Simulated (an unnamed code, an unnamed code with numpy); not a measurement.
## BN (4H polytype, cell built by hand): Seebeck coefficient, 600 K against p-type doping, fitted and tested on a withheld row

System: BN (4H polytype, cell built by hand), 4 B and 4 N in the cell, space group P6_3mc. Cell as run: a = 2.547, b = 2.547, c = 8.373 Å, angles 90.0, 90.0, 120.0°, 8 atoms. From the study “Carriers in BN (4H polytype, cell built by hand)”.

Method: DFT r2SCAN, scalar-relativistic, plane waves, PAW; PAW set soft_1 (unnamed code). Settings shared by all rows: cutoff 600 eV. Semilocal functionals usually give gaps that are too small, and light masses that are too light along with them. The cell was built by hand with ideal stacking and relaxed free-standing, without a substrate.

Boltzmann transport in rigid bands with a constant relaxation time, without phonon drag. Mean of the diagonal.

Results; the value marked ? is withheld:

```
p-type doping (cm⁻³)  Seebeck coefficient, 600 K (μV/K)
            1.000e17                              853.8
            1.000e18                              655.4
            3.000e18                              560.9
            1.000e19                              457.7
            3.000e19                              364.6
            1.000e20                                  ?
            3.000e20                              182.1
            1.000e21                              101.5
```

**Question.** Choose a law, fit it, and give the withheld Seebeck coefficient, 600 K (p-type doping = 1.000e20 cm⁻³).

**Law.** For a non-degenerate semiconductor the Seebeck coefficient moves by (k/e) ln 10 = 198 μV/K for each decade of carriers, a straight line in log10 n. Only rows with |S| over 200 μV/K (a picked bound, near the onset of degeneracy) and past any maximum of |S| are used. In symbols, S = c0 + c1 log10 n, with Seebeck coefficient, 600 K in μV/K.

**Fit.** Least squares on 5 rows: the means are 18.3908 for log10 n and 578.48 for the value; the sums about the means are Sxx = 3.64543 and Sxy = -720.386. So c1 = Sxy/Sxx = -197.613 and c0 = 578.48 − c1 × 18.3908 = 4212.75.

```csv
p-type doping (cm⁻³),log10 n,computed,fit,computed − fit
1.000e17,17,853.8,853.33,0.47
1.000e18,18,655.4,655.72,-0.32
3.000e18,18.477,560.9,561.45,-0.55
1.000e19,19,457.7,458.10,-0.40
3.000e19,19.477,364.6,363.84,0.76
```

The slope is -198 μV/K a decade, 100 % of the non-degenerate 198.

**Prediction.** At p-type doping = 1.000e20 cm⁻³, log10 n = 20, so the law predicts 260.49 μV/K. The computed value is 265.8 μV/K, 5.31 above the prediction (2.0 % of it). The row lies beyond the fitted rows, so this is an extrapolation. The miss is 10 times the rms residual of the fit, 0.52.

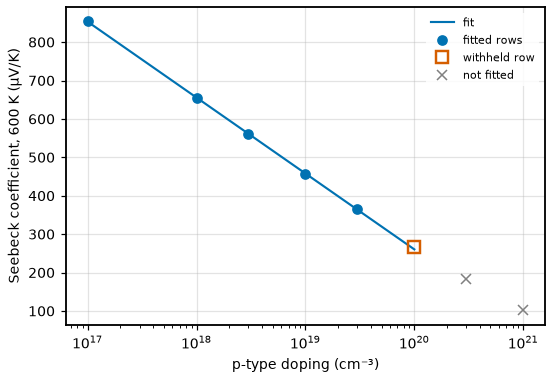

The rows, the fitted law and the withheld row.

Measured cost of this study's runs, whether or not they are used above (unnamed code, r2SCAN, BN, 8 atoms, cutoff 600 eV), all on 4 threads of Intel Xeon at 2.50GHz (Skylake/Cascade Lake), shared host:

| run | k-mesh | dense mesh | runs | wall time |
| --- | --- | --- | --- | --- |
| SCF | 9×9×2 | – | 1 | 15 s |
| cell relaxation | 9×9×4 | – | 2 | 47 to 82 s each |
| SCF, dense-mesh levels and bands, from a saved state | 9×9×4 | 24×24×6 | 1 | 51 s |
| SCF and states at listed k-points, from a saved state | 9×9×4 | – | 1 | 30 s |

Each time is that of one step. Some steps read the files of earlier runs, which need not all be listed here.

[Launcher and loader lines and one remark on files are left out of these logs.]

[Logs are printed without paths, hosts, clocks, repeated set-up lines and the standing remarks that a program may print on its own settings, such as how far it seeks lower states.]

[Hosts, paths, dates, database ids (printed as entryN), source tags and the programs' standing remarks are cut or masked in the printed files.]
